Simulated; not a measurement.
# 2 NaCl + 6 C2H4 in a periodic box: molecular dynamics, part 2 of 3

Aim: see how the packed molecules move, order and perhaps react. The start is relaxed first. Runs: 160 steps of 0.5 fs under a Langevin thermostat at 350 K; 220 steps of 0.75 fs at constant energy, with velocities drawn for 350 K. The molecules were packed at random to 0.699 g/cm³.

DFT PBE+D3(BJ), plane waves, PAW, scalar-relativistic, no spin polarisation.

### Step 4. Run 1

160 steps of 0.5 fs under a Langevin thermostat at 350 K, from the relaxed start.

Contents of input.yaml:

```yaml
crystal:
  lattice:
    - [8.783302, 0.0, 0.0]
    - [0.0, 8.783302, 0.0]
    - [0.0, 0.0, 8.783302]
  atoms:
    - { symbol: Na, position: [0.78786107, 0.06808852, 0.64169549] }
    - { symbol: Cl, position: [0.62857563, 0.00399767, 0.87303258] }
    - { symbol: Na, position: [0.72471882, 0.93325736, 0.14395717] }
    - { symbol: Cl, position: [0.88368266, 0.96781733, 0.38605527] }
    - { symbol: C, position: [0.29755048, 0.54841654, 0.84624504] }
    - { symbol: C, position: [0.32325558, 0.46820662, 0.97204741] }
    - { symbol: H, position: [0.18626332, 0.59791392, 0.82175124] }
    - { symbol: H, position: [0.38635107, 0.56708986, 0.76178692] }
    - { symbol: H, position: [0.2343721, 0.44944522, 1.05655058] }
    - { symbol: H, position: [0.43382553, 0.41765114, 0.99716744] }
    - { symbol: C, position: [0.72260819, 0.33212286, 0.25795041] }
    - { symbol: C, position: [0.71328449, 0.34691787, 0.10722194] }
    - { symbol: H, position: [0.70597116, 0.4291302, 0.3338034] }
    - { symbol: H, position: [0.74987987, 0.22264523, 0.31086713] }
    - { symbol: H, position: [0.68876053, 0.45599574, 0.05304503] }
    - { symbol: H, position: [0.72706827, 0.25085474, 0.02936615] }
    - { symbol: C, position: [0.33124453, 0.30559322, 0.46297136] }
    - { symbol: C, position: [0.21269234, 0.35822552, 0.38436891] }
    - { symbol: H, position: [0.44441235, 0.35545273, 0.45008594] }
    - { symbol: H, position: [0.32079857, 0.21099721, 0.54293171] }
    - { symbol: H, position: [0.22429862, 0.45438352, 0.3065658] }
    - { symbol: H, position: [0.09940717, 0.30775561, 0.39377603] }
    - { symbol: C, position: [0.00657571, 0.27860641, 0.88129933] }
    - { symbol: C, position: [0.05555421, 0.2152381, 0.75243203] }
    - { symbol: H, position: [-0.04391561, 0.39210002, 0.88273045] }
    - { symbol: H, position: [0.02251411, 0.22468006, 0.99198445] }
    - { symbol: H, position: [0.04957767, 0.27642614, 0.64437691] }
    - { symbol: H, position: [0.11494985, 0.10606028, 0.75176106] }
    - { symbol: C, position: [0.45855943, 0.71847586, 0.27427303] }
    - { symbol: C, position: [0.44500508, 0.79510851, 0.14365976] }
    - { symbol: H, position: [0.42711622, 0.76865587, 0.38347443] }
    - { symbol: H, position: [0.4992945, 0.60101573, 0.2761319] }
    - { symbol: H, position: [0.40183351, 0.91165555, 0.13924416] }
    - { symbol: H, position: [0.47349104, 0.74409036, 0.0341211] }
    - { symbol: C, position: [0.78121294, 0.58897909, 0.6481759] }
    - { symbol: C, position: [0.64078639, 0.64603345, 0.64464767] }
    - { symbol: H, position: [0.8677799, 0.63406001, 0.72513528] }
    - { symbol: H, position: [0.81767275, 0.49880697, 0.57081844] }
    - { symbol: H, position: [0.60653954, 0.74028495, 0.71834696] }
    - { symbol: H, position: [0.55568863, 0.60307181, 0.56496787] }
basis:
  ecutwfc: 420.0
kpoints:
  mp_grid: { grid: [1, 1, 1] }
hamiltonian:
  xc: pbe
  dispersion: d3bj
scf:
  occupations: { method: fermi_dirac, width: 0.05 }
  lower_state_search: "off"
md:
  timestep: 0.5
  n_steps: 160
  ensemble: nvt_langevin
  temperature: 350.0
  initial_velocities: maxwell_boltzmann
  seed: 864851
  friction: 0.02
```

Started as:

```bash
$ dft run input.yaml --threads 1 --pin off --max-ram 3072MiB --backend cpu --events-out ev --progress --plain --runs-dir out
```

Standard output, cut to the lines that bear on the results:

```text
Warning: md: disabling space-group detection — thermal motion breaks the input geometry's symmetry, so no spatial operation reduces the k-mesh or symmetrises the density; time reversal is kept, so that k and −k are solved as one point where they differ and the mesh holds both, and exact [...]
Warning: RAYON_NUM_THREADS=1 ignored (pool sized by the plan → 1); use --threads N
[...]
Pseudopotentials: kind: paw
Pseudopotential: Na, paw, valence charge 9, recommended cutoff 420 eV (normal), Na.paw
Pseudopotential: Cl, paw, valence charge 7, recommended cutoff 420 eV (normal), Cl.paw
[...]
md step     0: t =     0.00 fs  T =   341.3 K  F+E_penalty+E_count = -8531.36901844 eV  E_kin = 1.764399 eV  (9 SCF iters)
[...]
md step     2: t =     1.00 fs  T =   310.6 K  F+E_penalty+E_count = -8531.22785481 eV  E_kin = 1.606164 eV  (8 SCF iters)
[...]
md step     4: t =     2.00 fs  T =   253.6 K  F+E_penalty+E_count = -8530.93370969 eV  E_kin = 1.311470 eV  (8 SCF iters)
[...]
md step     6: t =     3.00 fs  T =   215.7 K  F+E_penalty+E_count = -8530.72859151 eV  E_kin = 1.115319 eV  (5 SCF iters)
md step     7: t =     3.50 fs  T =   206.3 K  F+E_penalty+E_count = -8530.70510477 eV  E_kin = 1.066556 eV  (6 SCF iters)
md step     8: t =     4.00 fs  T =   206.9 K  F+E_penalty+E_count = -8530.71771182 eV  E_kin = 1.069881 eV  (6 SCF iters)
```

### Step 5. The output, continued: dynamics from the start

The log, continued, cut to the lines that bear on the results:

```text
md step     9: t =     4.50 fs  T =   210.7 K  F+E_penalty+E_count = -8530.74085041 eV  E_kin = 1.089474 eV  (5 SCF iters)
[...]
md step    26: t =    13.00 fs  T =   239.0 K  F+E_penalty+E_count = -8530.75596292 eV  E_kin = 1.235519 eV  (5 SCF iters)
[...]
md step    43: t =    21.50 fs  T =   239.8 K  F+E_penalty+E_count = -8530.74890958 eV  E_kin = 1.240026 eV  (6 SCF iters)
[...]
  atom   3  Na     0.03532510    -0.05666002     0.39721475
  atom   4  Cl    -0.06114973    -0.03324884    -0.39337050
  atom   5  C     -0.81249444     2.25756240     0.38714254
  atom   6  C      0.80202719    -2.30778303    -0.49487311
  atom   7  H     -0.08440509    -0.27764825    -0.22953051
  atom   8  H      0.49125327    -0.25343193    -1.53670780
[...]
--- MD trajectory: 160 steps, t = 0.0 → 80.0 fs ---
  final state: T = 263.0 K   F+E_penalty+E_count = -8530.41357253 eV   E_kin = 1.359558 eV
```

Wall time 9.5 min (1 thread of Arm Neoverse V1, shared host); peak memory 0.58 GiB.

### Step 6. Frames and traces

The trajectory, every 7 steps (energies from step 0); msd is the mean square displacement from the start, the centre of mass held:

```
time (fs)  T (K)  potential energy change (meV/atom)  msd H (Å²)  msd Na (Å²)  msd C (Å²)  msd Cl (Å²)
      0.0    341                                 0.0       0.000        0.000       0.000        0.000
      3.5    206                                16.6       0.007        0.001       0.001        0.000
      7.0    173                                21.3       0.017        0.002       0.002        0.001
     10.5    255                                12.9       0.023        0.005       0.003        0.002
     14.0    225                                17.1       0.032        0.009       0.005        0.004
     17.5    224                                14.0       0.041        0.012       0.008        0.006
     21.0    236                                15.6       0.055        0.017       0.011        0.008
     24.5    210                                19.2       0.075        0.022       0.014        0.010
     28.0    255                                15.2       0.094        0.026       0.019        0.012
     31.5    239                                17.0       0.124        0.030       0.023        0.013
     35.0    244                                18.9       0.164        0.034       0.028        0.015
     38.5    303                                18.3       0.203        0.039       0.032        0.016
     42.0    278                                22.2       0.248        0.045       0.037        0.018
     45.5    278                                22.8       0.306        0.049       0.043        0.020
     49.0    290                                22.7       0.353        0.052       0.049        0.022
     52.5    285                                24.9       0.389        0.057       0.055        0.025
     56.0    271                                30.5       0.444        0.062       0.062        0.027
     59.5    280                                28.5       0.487        0.070       0.067        0.029
     63.0    298                                22.5       0.509        0.079       0.072        0.030
     66.5    222                                29.1       0.543        0.088       0.075        0.031
     70.0    219                                24.0       0.576        0.095       0.077        0.032
     73.5    289                                17.6       0.589        0.103       0.082        0.033
     77.0    215                                26.5       0.611        0.112       0.087        0.035
     80.0    263                                23.9       0.630        0.119       0.091        0.037
```

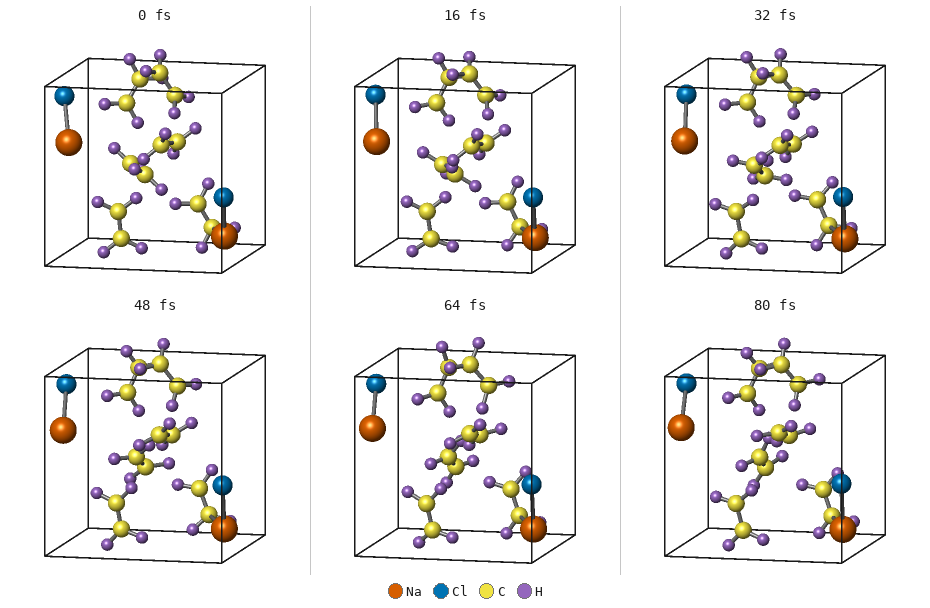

The system at six times, viewed slightly off an axis. Each atom of the cell is drawn once. Atoms are followed across the cell's faces. Sticks are the contacts of the first frame, kept unless stretched by 40 %.

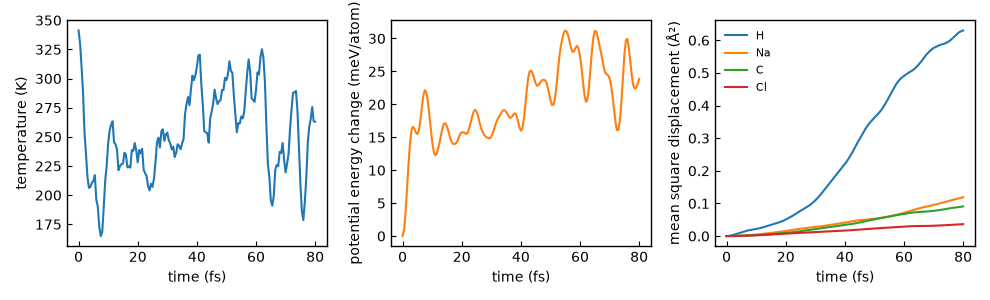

Traces against time; each panel has its own scale. The dashed line is the set temperature.

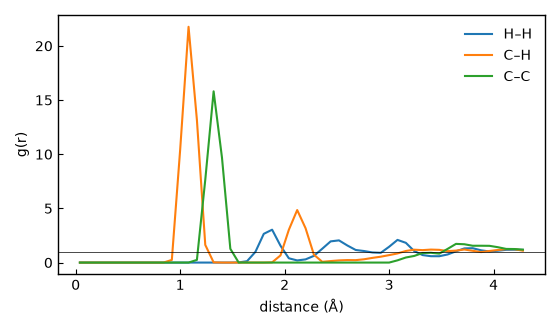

Pair distribution functions over the second half of the run, in bins of 0.08 Å, lightly smoothed, out to 4.4 Å.

First peaks of g(r) (not always the tallest), and, where a minimum follows, the mean number of second-named atoms round a first-named one up to the next minimum:

```
pair  peak (Å)  height  minimum (Å)  neighbours
 H–H      1.88     3.0         2.12         1.1
 C–H      1.08    21.8         1.40         2.0
 C–C      1.32    15.8         1.56         1.0
```

### Step 7. Positions and forces

Positions (Å) and forces (eV/Å):

```xyz
40
Lattice="8.783 0.000 0.000 0.000 8.783 0.000 0.000 0.000 8.783" Properties=species:S:1:pos:R:3:forces:R:3 pbc="T T T" time_fs=40.0 T=310 dE=0.6402
Na    7.030    0.373    5.730   -0.047    0.046    0.235
Cl    5.420    0.121    7.738    0.075   -0.040   -0.252
Na    6.475    8.234    1.155    0.075   -0.044    0.311
Cl    7.730    8.463    3.437    0.058   -0.059   -0.280
C     2.646    4.901    7.420   -0.300    1.395   -0.109
C     2.872    4.110    8.473    0.101   -0.437   -0.727
H     1.831    5.708    7.395    0.898   -1.263    0.118
H     3.336    4.952    6.561   -0.294   -0.183    0.327
H     2.162    4.078    9.295    0.177    0.038    0.262
H     3.702    3.368    8.466   -0.524    0.487    0.109
C     6.438    2.846    2.235   -0.346   -0.243    0.349
C     6.323    3.067    0.925    0.298    0.453    1.207
H     6.518    3.586    3.037    0.256    0.349   -0.459
H     6.396    1.841    2.641   -0.099   -0.370    0.013
H     6.452    4.066    0.552   -0.197    0.548   -0.436
H     6.136    2.266    0.241   -0.018   -0.476   -0.626
C     2.814    2.869    3.955   -0.695   -1.167   -1.118
C     1.704    3.138    3.235    0.194   -0.951    0.774
H     3.284    3.667    4.462    0.799    0.823    0.600
H     3.309    1.850    4.029   -0.824    1.111   -0.072
H     1.218    4.107    3.161    0.306    0.366    0.159
H     1.089    2.336    2.835    0.138   -0.261   -0.378
C     0.263    2.432    7.878   -1.096    1.905   -1.659
C     0.600    1.967    6.652   -0.405    1.121    0.390
H    -0.278    3.437    8.036    0.643   -1.541   -0.431
H     0.491    1.939    8.794    0.379   -0.607    0.639
H     0.463    2.454    5.656   -0.179    0.033    0.967
H     1.244    1.127    6.588    0.514   -1.181   -0.035
C     3.898    6.314    2.614    0.071   -0.258    1.377
C     4.004    6.819    1.407   -0.492    1.368   -0.652
H     3.686    6.914    3.514    0.024   -0.099   -0.336
H     4.040    5.249    2.779    0.015   -0.123    0.015
H     3.800    7.874    1.163    0.092   -0.143    0.270
H     4.153    6.217    0.542    0.264   -0.629   -0.635
C     7.000    5.139    5.682    0.674    0.227    1.280
C     5.731    5.463    5.547   -0.978   -0.060   -0.075
H     7.605    5.649    6.452    0.011    0.029   -0.508
H     7.467    4.284    5.230    0.184   -0.383   -0.447
H     5.276    6.283    6.101    0.083    0.145    0.065
H     5.037    4.880    4.938    0.166    0.073   -0.231
40
Lattice="8.783 0.000 0.000 0.000 8.783 0.000 0.000 0.000 8.783" Properties=species:S:1:pos:R:3:forces:R:3 pbc="T T T" time_fs=80.0 T=263 dE=0.9554
Na    7.080    0.258    5.886   -0.050    0.055    0.037
Cl    5.380    0.104    7.780    0.158    0.020   -0.167
Na    6.573    8.172    1.139    0.035   -0.057    0.397
Cl    7.710    8.373    3.557   -0.061   -0.033   -0.393
C     2.582    4.971    7.476   -0.812    2.258    0.387
C     2.951    4.223    8.472    0.802   -2.308   -0.495
H     1.983    5.875    7.671   -0.084   -0.278   -0.230
H     3.000    4.894    6.519    0.491   -0.253   -1.537
H     2.534    4.266    9.424   -0.638    0.478    1.840
H     3.550    3.327    8.301    0.277    0.066   -0.019
C     6.536    2.856    2.196   -0.303    1.537   -2.102
C     6.413    3.178    0.879    0.755    0.709    1.186
H     6.739    3.677    2.900   -0.154   -0.631    0.160
H     6.397    1.826    2.456    0.148   -0.438    0.784
H     6.562    4.206    0.484   -0.179   -0.440    0.442
H     6.320    2.434    0.111   -0.439   -0.543   -0.346
C     2.629    3.064    3.857    0.181   -0.890    0.022
C     1.493    3.077    3.170   -2.153    0.782    0.433
H     2.737    3.552    4.832    0.075    0.040   -0.307
H     3.400    2.358    3.525    0.249    0.414    0.158
H     0.587    3.689    3.612    1.570   -1.102   -1.206
H     1.326    2.453    2.250    0.075    0.704    0.852
C     0.262    2.470    7.798    0.539   -0.875   -0.677
C     0.555    1.952    6.600   -1.133    1.141   -0.184
H    -0.342    3.328    8.025   -0.426    0.208   -0.166
H     0.722    1.955    8.604    0.472   -0.072    1.274
H     0.048    2.400    5.731    0.575   -0.285   -0.206
H     1.301    1.181    6.476    0.015   -0.343   -0.178
C     3.775    6.512    2.587    0.587    1.211   -1.118
C     3.896    6.968    1.331   -0.446    1.216    1.401
H     3.772    7.219    3.402   -0.244    0.083    0.462
H     3.798    5.475    2.785   -0.048   -1.176    0.395
H     3.849    8.038    1.087    0.055   -0.118    0.217
H     3.952    6.351    0.487    0.112   -1.083   -1.158
C     7.082    5.115    5.822    1.819   -0.624    0.508
C     5.826    5.323    5.506   -1.765   -1.325   -0.369
H     7.716    5.885    6.280   -0.254    0.074   -0.076
H     7.645    4.160    5.721   -0.616    0.451   -0.287
H     5.315    6.226    5.779   -0.143    0.756   -0.041
H     5.132    4.533    5.086    0.958    0.670    0.305
```

On run 1: Against a set 350 K the second half averages 266 K with a spread of 36 K (in equilibrium 40 atoms would scatter by about 45 K, over a far longer run); 25 meV/atom has gone into potential energy, and a thermostat that acts over some 50 fs has not made it up in 80 fs. Over the second half H atoms stand 0.7 Å (root mean square) from where they began, and the farthest move is 1.7 Å.

(Continued in part 3 of 3.)
